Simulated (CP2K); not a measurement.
# CH2BNO (SMILES OC1=NB1): IPEA1-xTB

Aim: the energy difference between two shapes of CH2BNO at IPEA1-xTB, from 2 runs. 

The results are computed with CP2K 2026.2.

1 further run of the same task is left out (set aside as unsound or not needed).

## 1. The structure to begin with

The species is CH2BNO (6 atoms), meant as a singlet with charge 0. SMILES: `OC1=NB1`. The shape is that of a GFN2-xTB optimisation. This is one conformer, not always the lowest.

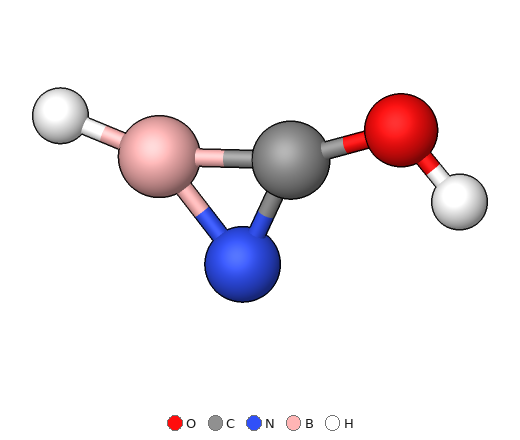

Viewed from a chosen angle; oxygen red, carbon grey, nitrogen blue, boron pink, hydrogen white.

## 2. Energy and gradient at IPEA1-xTB

molecule.xyz

```xyz
6

O      0.719820     0.553290    -1.294340
C      0.144530     0.133830    -0.205110
N     -0.626760    -0.892330     0.088670
B     -0.317100    -0.004730     1.172530
H      0.523980    -0.033390    -2.046260
H     -0.444460     0.243330     2.284520
```

run.inp

```
&GLOBAL
   PROJECT_NAME run
   RUN_TYPE ENERGY_FORCE
   PRINT_LEVEL MEDIUM
&END GLOBAL
&FORCE_EVAL
   METHOD QS
   &DFT
      CHARGE 0
      MULTIPLICITY 1
      &QS
         METHOD XTB
         EPS_DEFAULT 1.0E-10
         &XTB
            GFN_TYPE TBLITE
            &TBLITE
               METHOD IPEA1
            &END TBLITE
            CHECK_ATOMIC_CHARGES F
         &END XTB
      &END QS
      &POISSON
         PERIODIC NONE
         POISSON_SOLVER ANALYTIC
      &END POISSON
      &SCF
         SCF_GUESS ATOMIC
         EPS_SCF 1.0E-07
         MAX_SCF 150
         ADDED_MOS 4
         &DIAGONALIZATION
            ALGORITHM STANDARD
         &END DIAGONALIZATION
         &MIXING
            METHOD DIRECT_P_MIXING
            ALPHA 0.4
         &END MIXING
         &SMEAR ON
            METHOD FERMI_DIRAC
            ELECTRONIC_TEMPERATURE [K] 300
         &END SMEAR
      &END SCF
      &PRINT
         &MOMENTS
            PERIODIC F
            REFERENCE COM
            MAX_MOMENT 1
         &END MOMENTS
         &MO ON
            ENERGIES T
            OCCUPATION_NUMBERS T
            NDIGITS 6
            &EACH
               QS_SCF 0
            &END EACH
            ADD_LAST NUMERIC
         &END MO
         &HIRSHFELD OFF
         &END HIRSHFELD
      &END PRINT
   &END DFT
   &SUBSYS
      &CELL
         ABC [angstrom] 9.3 9.4 12.3
         PERIODIC NONE
      &END CELL
      &TOPOLOGY
         COORD_FILE_NAME molecule.xyz
         COORD_FILE_FORMAT XYZ
         &CENTER_COORDINATES
         &END CENTER_COORDINATES
      &END TOPOLOGY
   &END SUBSYS
   &PRINT
      &FORCES ON
      &END FORCES
   &END PRINT
&END FORCE_EVAL
```

On the command line:

```console
OMP_NUM_THREADS=1 cp2k.psmp run.inp > run.out
```

Output:

```text
CP2K| version string:                                       CP2K version 2026.2
 CP2K| Input file name                                                   run.inp

 GLOBAL| Basis set file name                                           BASIS_SET
 GLOBAL| Potential file name                                           POTENTIAL
 GLOBAL| Coordinate file name                                       molecule.xyz
 GLOBAL| Method name                                                        CP2K
 GLOBAL| Project name                                                        run
 GLOBAL| Run type                                                   ENERGY_FORCE
 GLOBAL| FFT library                                                       FFTW3
 GLOBAL| Diagonalization library                                       ScaLAPACK
 GLOBAL| Global print level                                               MEDIUM
 GLOBAL| Total number of message passing processes                             1
 GLOBAL| Number of threads for this process                                    1
 GLOBAL| CPU model name                                                  UNKNOWN

 CELL| Volume [angstrom^3]:                                          1075.266000
 CELL| Vector a [angstrom]:       9.300     0.000     0.000   |a| =     9.300000
 CELL| Vector b [angstrom]:       0.000     9.400     0.000   |b| =     9.400000
 CELL| Vector c [angstrom]:       0.000     0.000    12.300   |c| =    12.300000
 CELL| Angle (b,c), alpha [degree]:                                    90.000000
 CELL| Angle (a,c), beta  [degree]:                                    90.000000
 CELL| Angle (a,b), gamma [degree]:                                    90.000000
 CELL| Numerically orthorhombic:                                             YES
 CELL| Periodicity                                                          NONE

 GENERATE|  Preliminary Number of Bonds generated:                             0
 GENERATE|  Achieved consistency in connectivity generation.

                  #####   #####        #     #   #     #       #
                 #     # #     #      #    ##### #     #   # #####  ####
                 #     # #           #       #   ###   #       #   #    #
                 #     #  #####     #        #   #  #  #   #   #   ######
                 #   # #       #   #         #   #   # #   #   #   #
                 #    #  #     #  #          #   #  #  # # #   #    #   #
                  #### #  #####  #           #   ###   ##  #   #     ###

                                   IPEA1-xTB
                                 Version 0.0

 xTB| Parameter file                                             xTB1_parameters
 xTB| Basis expansion STO-NG                                                   6
 xTB| Basis expansion STO-NG for Hydrogen                                      4
 xTB| Repulsive pair potential accuracy                               0.1000E-09
 xTB| Repulsive enhancement factor                                      0.000000
 xTB| Halogen interaction potential                                            T
 xTB| Halogen interaction potential cutoff radius                         20.000
 xTB| Nonbonded interactions                                                   F
 xTB| vdW potential type:                                              DFTD3(BJ)
 xTB| D3 Dispersion: Parameter                                         dftd3.dat
 xTB| Huckel constants ks kp kd                        1.850     2.250     2.000
 xTB| Huckel constants ksp k2sh                                  2.080     2.850
 xTB| Mataga-Nishimoto exponent                                            2.000
 xTB| Repulsion potential exponent                                         1.500
 xTB| Coordination number scaling kcn(s) kcn(p) kc     0.006    -0.003    -0.005
 xTB| Electronegativity scaling                                           -0.007
 xTB| Halogen potential scaling kxr kx2                          1.300     0.440
 xTB| SCC mixer:                                                       AUTO
 xTB| tblite accuracy:                                                 1.000E+00
 xTB| tblite SCC mixer damping:                                            0.400
 xTB| tblite SCC mixer iterations:                                           250
 xTB| tblite SCC mixer memory:                                               250
 xTB| tblite SCC mixer solver:                                         GVD
 xTB| tblite SCC mixer omega0:                                         1.000E-02
 xTB| tblite SCC mixer min weight:                                     1.000E+00
 xTB| tblite SCC mixer max weight:                                     1.000E+05
 xTB| tblite SCC mixer weight factor:                                  1.000E-02

 ATOMIC KIND INFORMATION

  1. Atomic kind: O                                     Number of atoms:       1

     Orbital Basis Set                                                 O _STO-9G

       Number of orbital shell sets:                                           3
       Number of orbital shells:                                               3
       Number of primitive Cartesian functions:                               21
       Number of Cartesian basis functions:                                    5
       Number of spherical basis functions:                                    5
       Norm type:                                                              3

     AE Potential information for                                         Oxygen
       Gaussian exponent of the core charge distribution:               3.753049
       Electronic configuration (s p d ...):                       2   4   0   0

[... 130 lines left out ...]
 SCF WAVEFUNCTION OPTIMIZATION

  Step     Update method      Time    Convergence         Total energy    Change
  ------------------------------------------------------------------------------
     1 TBLite/Diag 0.40E+00    0.0     2.50403841       -11.1873013113 -1.12E+01
     2 TBLite/Diag 0.40E+00    0.0     2.18470111        -4.1959912103  6.99E+00
     3 TBLite/Diag 0.40E+00    0.0     0.81774121       -12.5974302037 -8.40E+00
     4 TBLite/Diag 0.40E+00    0.0     0.23136987       -13.2975811363 -7.00E-01
     5 TBLite/Diag 0.40E+00    0.0     0.10675384       -13.4849329439 -1.87E-01
     6 TBLite/Diag 0.40E+00    0.0     0.00994362       -13.4709779530  1.40E-02
     7 TBLite/Diag 0.40E+00    0.0     0.26683509       -13.5793702381 -1.08E-01
     8 TBLite/Diag 0.40E+00    0.0     0.06030710       -13.5971586981 -1.78E-02
     9 TBLite/Diag 0.40E+00    0.0     0.01838716       -13.5983238382 -1.17E-03
    10 TBLite/Diag 0.40E+00    0.0     0.00208302       -13.5983484059 -2.46E-05
    11 TBLite/Diag 0.40E+00    0.0     0.00132560       -13.5983534685 -5.06E-06
    12 TBLite/Diag 0.40E+00    0.0     0.00083968       -13.5983602781 -6.81E-06
    13 TBLite/Diag 0.40E+00    0.0     0.00116442       -13.5983648600 -4.58E-06
    14 TBLite/Diag 0.40E+00    0.0     0.00003427       -13.5983648612 -1.25E-09
    15 TBLite/Diag 0.40E+00    0.0     0.00001230       -13.5983648627 -1.45E-09
    16 TBLite/Diag 0.40E+00    0.0     0.00000167       -13.5983648627  2.06E-11
    17 TBLite/Diag 0.40E+00    0.0     0.00000334       -13.5983648627 -3.29E-11
    18 TBLite/Diag 0.40E+00    0.0     0.00000035       -13.5983648627 -2.11E-13
    19 TBLite/Diag 0.40E+00    0.0     0.00000005       -13.5983648627 -5.33E-15

  *** SCF run converged in    19 steps ***

  Core Hamiltonian energy:                                    -13.82299047241908
  Repulsive potential energy:                                   0.18678245832343
  Electrostatic energy:                                         0.03906791939818
  Self-consistent dispersion energy:                            0.00000000000000
  Non-self consistent dispersion energy:                       -0.00122476800213
  Correction for halogen bonding:                               0.00000000000000
  Electronic entropic energy:                                  -0.00000000000000
  Fermi energy:                                                -0.29508133598566

  Total energy:                                               -13.59836486269960
  Total energy (extrapolated to T->0):                        -13.59836486269960

 MULLIKEN POPULATION ANALYSIS

  # Atom   Element   Kind        Atomic population                    Net charge
       1     O          1                 6.235335                     -0.235335
       2     C          2                 3.820332                      0.179668
       3     N          3                 5.236507                     -0.236507
       4     B          4                 3.003996                     -0.003996
       5     H          5                 0.743275                      0.256725
       6     H          5                 0.960555                      0.039445
 # Total charge                          20.000000                      0.000000

 TB_DIPOLE| Dipole type                                             non-periodic
 TB_DIPOLE| Ref. Point [Bohr]       8.73808667       9.13733499      11.08610680
 TB_DIPOLE| Moment [a.u.]           0.23254207       0.20016698      -0.36494038
 TB_DIPOLE| Moment [Debye]          0.59106292       0.50877366      -0.92758584
 TB_DIPOLE| Derivative [a.u.]       0.00000000       0.00000000       0.00000000

 MO| EIGENVALUES AND OCCUPATION NUMBERS
 MO|
 MO|  Index      Eigenvalue [a.u.]        Eigenvalue [eV]             Occupation
 MO|      1              -1.069707             -29.108209               2.000000
 MO|      2              -0.983875             -26.772613               2.000000
 MO|      3              -0.772150             -21.011270               2.000000
[... 20 lines of this table left out ...]
 MO|     24              10.753207             292.609650               0.000000
 MO| Sum:                                                              20.000000
 MO| E(Fermi):           -0.295081 a.u.         -8.029572 eV
 MO| Band gap:            0.194241 a.u.          5.285570 eV

 ENERGY| Total FORCE_EVAL ( QS ) energy [hartree]            -13.598364862699599

 FORCES| Atomic forces [hartree/bohr]
 FORCES|   Atom     x               y               z               |f|
 FORCES|      1 -2.80020111E-02 -2.51578007E-02  4.07553575E-02   5.54799669E-02
 FORCES|      2  5.57233403E-02  5.36170188E-02 -7.26536096E-02   1.06105713E-01
 FORCES|      3 -9.00120447E-03 -3.09972119E-03  2.56661157E-02   2.73747958E-02
 FORCES|      4 -1.76141537E-02 -2.66355285E-02 -1.04393188E-03   3.19499544E-02
 FORCES|      5  1.02326022E-03  6.74973962E-05 -3.55333268E-03   3.69834970E-03
 FORCES|      6 -2.12923119E-03  1.20853424E-03  1.08294010E-02   1.11027071E-02
 FORCES| Sum     1.63497688E-16 -7.02563008E-17  2.81025203E-16
 FORCES| Total atomic force                                       3.32629834E-16

 MEMORY| Estimated peak process memory [MiB]                                 143

 -------------------------------------------------------------------------------
 ----                             MULTIGRID INFO                            ----
 -------------------------------------------------------------------------------
 total grid count     :          9120              cutoff [a.u.]            1.00

 -------------------------------------------------------------------------------
 -                                                                             -
 -                                T I M I N G                                  -
 -                                                                             -
 -------------------------------------------------------------------------------
 SUBROUTINE                       CALLS  ASD         SELF TIME        TOTAL TIME
                                MAXIMUM       AVERAGE  MAXIMUM  AVERAGE  MAXIMUM
 CP2K                                 1  1.0    0.004    0.004    0.061    0.061
 qs_forces                            1  2.0    0.000    0.000    0.042    0.042
 qs_energies                          1  3.0    0.000    0.000    0.038    0.038
 scf_env_do_scf                       1  4.0    0.000    0.000    0.033    0.033
 scf_env_do_scf_inner_loop           19  5.0    0.002    0.002    0.033    0.033
 qs_scf_new_mos                      19  6.0    0.000    0.000    0.027    0.027
 cp_dbcsr_plus_fm_fm_t               21  7.9    0.000    0.000    0.016    0.016
 calculate_dm_sparse                 20  7.0    0.000    0.000    0.016    0.016
 dbcsr_multiply_generic              21  8.9    0.001    0.001    0.012    0.012
 qs_init_subsys                       1  2.0    0.002    0.002    0.012    0.012
 make_m2s                            42  9.9    0.000    0.000    0.006    0.006
 qs_env_setup                         1  3.0    0.000    0.000    0.006    0.006
 qs_env_rebuild_pw_env                3  3.7    0.000    0.000    0.006    0.006
 pw_env_rebuild                       1  5.0    0.000    0.000    0.006    0.006
 copy_dbcsr_to_fm                    39  7.4    0.000    0.000    0.006    0.006
 -------------------------------------------------------------------------------

 -------------------------------------------------------------------------------
```

It took 0.46 s on 1 thread of Arm Neoverse N1, shared host; peak memory 0.14 GiB.

(Part 1 of 2 ends here.)
